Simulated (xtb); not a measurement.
# ZnH₂SO: energy and gradient calculation

System: ZnH₂SO, SMILES [OH][Zn][SH].
Method: GFN0-xTB (xtb 6.7.1 later snapshot).

A bond length was changed on purpose from its optimised value.

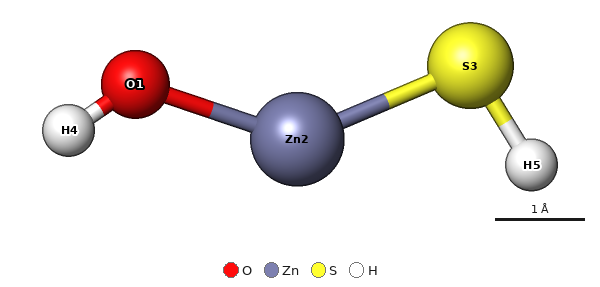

*The structure as given in the input (ball-and-stick view, seen at a tilt; atoms are numbered from 1 in the order of the input). Sticks mark near contacts.*

Bond lengths as drawn: H–O 0.95 Å, H–S 1.32 Å, O–Zn 1.98 Å and S–Zn 2.21 Å.

Input (input.xyz)
```
5

O     -1.732277    -1.119715     0.021026
Zn     0.037030    -0.234440     0.115960
S      0.995800     1.672210    -0.476420
H     -1.979147    -1.983465     0.343246
H      2.216980     1.434440    -0.028580
```

Hardware: 1 thread of Arm Neoverse V2, 24 GiB of memory available, shared host.

Launch command:
```bash
xtb --chrg 0 --grad --gfn0 -- input.xyz | tee xtb.out
```

Log
```
* xtb version 6.7.1
   ID    Z sym.   atoms
    1    8 O      1
    2   30 Zn     2
    3   16 S      3
    4    1 H      4, 5

           -------------------------------------------------
          |                Calculation Setup                |
           -------------------------------------------------

          program call               : xtb --chrg 0 --grad --gfn0 -- input.xyz
          coordinate file            : input.xyz
          omp threads                :                     1

########################################################################
[WARNING] Please study the warnings concerning your input carefully
-1- prog_main_parseArguments: The use of '--gfn0' is discouraged, please use '--gfn 0' next time
########################################################################

           -------------------------------------------------
          |                 G F N 0 - x T B                 |
           -------------------------------------------------

      * Hamiltonian:
        H0-scaling (s, p, d)           2.000000    2.486800    2.270000
        zeta-weighting                 1.000000
      * Dispersion:
        s8                             2.850000
        a1                             0.800000
        a2                             4.600000
        s9                             0.000000
      * Repulsion:
        kExp                           1.500000
        rExp                           1.000000
      * Coulomb:
        alpha                          0.000000
        third order                    atomic
        anisotropic                    false
      * Polar bond correction:
        rad-shift                      0.053700
        strength                      -0.012900
        en-exp                         3.484700
        en-scale                       0.509700

          ...................................................
          :                      SETUP                      :
          :.................................................:
          :  # basis functions                  22          :
          :  # atomic orbitals                  21          :
          :  # shells                           11          :
          :  # electrons                        16          :
          :  electronic temp.          300.0000000     K    :
          :  accuracy                    1.0000000          :
          :  -> integral cutoff          0.2500000E+02      :
          :  -> integral neglect         0.1000000E-07      :
          ...................................................
  Checking positiv definite overlap ...  done.

         #    Occupation            Energy/Eh            Energy/eV
      -------------------------------------------------------------
         1        2.0000           -0.7455947             -20.2887
         2        2.0000           -0.6935988             -18.8738
         3        2.0000           -0.5317040             -14.4684
         4        2.0000           -0.5186662             -14.1136
         5        2.0000           -0.4499481             -12.2437
         6        2.0000           -0.4350977             -11.8396
         7        2.0000           -0.4289861             -11.6733
         8        2.0000           -0.4158243             -11.3152 (HOMO)
         9                         -0.2851156              -7.7584 (LUMO)
        10                         -0.1765575              -4.8044
        11                         -0.1544124              -4.2018
        12                         -0.0950666              -2.5869
        13                         -0.0800045              -2.1770
       ...                                ...                  ...
        21                          0.9034068              24.5830
      -------------------------------------------------------------
                  HL-Gap            0.1307087 Eh            3.5568 eV
             Fermi-level            0.0000000 Eh            0.0000 eV

 EHT (total)                   0 d,  0 h,  0 min,  0.001 sec
 EHT setup                      ...        0 min,  0.000 sec (  3.275%)
 Coordination number            ...        0 min,  0.000 sec (  2.574%)
 EEQ model density              ...        0 min,  0.000 sec (  1.908%)
 D4 Dispersion                  ...        0 min,  0.000 sec ( 10.475%)
 Integral evaluation            ...        0 min,  0.000 sec ( 17.280%)
 Cholesky factorization         ...        0 min,  0.000 sec (  3.591%)
 Zeroth order Hamiltonian       ...        0 min,  0.000 sec ( 23.716%)
 Gradient calculation           ...        0 min,  0.000 sec ( 25.689%)

         :::::::::::::::::::::::::::::::::::::::::::::::::::::
         ::                     SUMMARY                     ::
         :::::::::::::::::::::::::::::::::::::::::::::::::::::
         :: total energy              -8.447150343219 Eh    ::
         :: gradient norm              0.019442537225 Eh/a0 ::
         :: HOMO-LUMO gap              3.556764480151 eV    ::
         ::.................................................::
         :: H0 energy                 -8.438839911675 Eh    ::
         :: repulsion energy           0.035075245205 Eh    ::
         :: electrostat energy        -0.042633460040 Eh    ::
         :: -> Gsolv                   0.000000000000 Eh    ::
         ::    -> Gsasa                0.000000000000 Eh    ::
         ::    -> Gshift               0.000000000000 Eh    ::
         :: dispersion energy         -0.000752216708 Eh    ::
         :: short-range corr.          0.000000000000 Eh    ::
         :: add. restraining           0.000000000000 Eh    ::
         :: total charge               0.000000000000 e     ::
         :::::::::::::::::::::::::::::::::::::::::::::::::::::

           -------------------------------------------------
          |                Property Printout                |
           -------------------------------------------------

    * Orbital Energies and Occupations

         #    Occupation            Energy/Eh            Energy/eV
      -------------------------------------------------------------
         1        2.0000           -0.7455947             -20.2887
         2        2.0000           -0.6935988             -18.8738
         3        2.0000           -0.5317040             -14.4684
         4        2.0000           -0.5186662             -14.1136
         5        2.0000           -0.4499481             -12.2437
         6        2.0000           -0.4350977             -11.8396
         7        2.0000           -0.4289861             -11.6733
         8        2.0000           -0.4158243             -11.3152 (HOMO)
         9                         -0.2851156              -7.7584 (LUMO)
        10                         -0.1765575              -4.8044
        11                         -0.1544124              -4.2018
        12                         -0.0950666              -2.5869
        13                         -0.0800045              -2.1770
        14                         -0.0455196              -1.2387
        15                         -0.0317348              -0.8635
        16                         -0.0225863              -0.6146
        17                          0.0093856               0.2554
        18                          0.0783119               2.1310
        19                          0.2580681               7.0224
       ...                                ...                  ...
        21                          0.9034068              24.5830
      -------------------------------------------------------------
                  HL-Gap            0.1307087 Eh            3.5568 eV
             Fermi-level            0.0000000 Eh            0.0000 eV

     #   Z          covCN         q      C6AA      α(0)
     1   8          1.492    -0.320    19.370     5.944
     2  30          1.526    -0.158   121.891    21.671
     3  16          1.763     0.079   135.366    19.617
     4   1          0.806     0.299     0.723     1.336
     5   1          0.923     0.099     1.793     2.094

 Mol. C6AA /au·bohr⁶  :        843.761595
 Mol. C8AA /au·bohr⁸  :      42038.901741
 Mol. α(0) /au        :         50.662301

Wiberg/Mayer (AO) data.
largest (>0.10) Wiberg bond orders for each atom

 ---------------------------------------------------------------------------
     #   Z sym  total        # sym  WBO       # sym  WBO       # sym  WBO
 ---------------------------------------------------------------------------
     1   8      1.658 --     4      0.968     2      0.619
     2  30      1.565 --     3      0.906     1      0.619
     3  16      1.915 --     5      0.938     2      0.906
     4   1      0.977 --     1      0.968
     5   1      0.970 --     3      0.938
 ---------------------------------------------------------------------------

Topologies differ in total number of bonds
Writing topology from bond orders to xtbtopo.mol

 dipole moment from electron density (au)
     X       Y       Z
   1.7691  -1.3438   1.1013  total (Debye):    6.302

           -------------------------------------------------
          | TOTAL ENERGY               -8.447150343219 Eh   |
          | GRADIENT NORM               0.019442537225 Eh/α |
          | HOMO-LUMO GAP               3.556764480151 eV   |
           -------------------------------------------------

------------------------------------------------------------------------
------------------------------------------------------------------------
 total:
 *  cpu-time:     0 d,  0 h,  0 min,  0.007 sec
 * ratio c/w:     1.000 speedup
 SCF:
 *  cpu-time:     0 d,  0 h,  0 min,  0.001 sec
 * ratio c/w:     0.999 speedup
```

Standard error
```
normal termination of xtb
```

Key numbers

| quantity | value |
| --- | --- |
| outcome | converged |
| electrons treated | 16 |
| total energy | −8.447150 hartree |
| dispersion energy | −0.000752 hartree |
| basis functions | 22 |
| largest force | 0.784 eV/Å |
| HOMO | −11.32 eV |
| LUMO | −7.76 eV |
| dipole moment | 6.30 D |
| peak memory | 0.072 GiB |
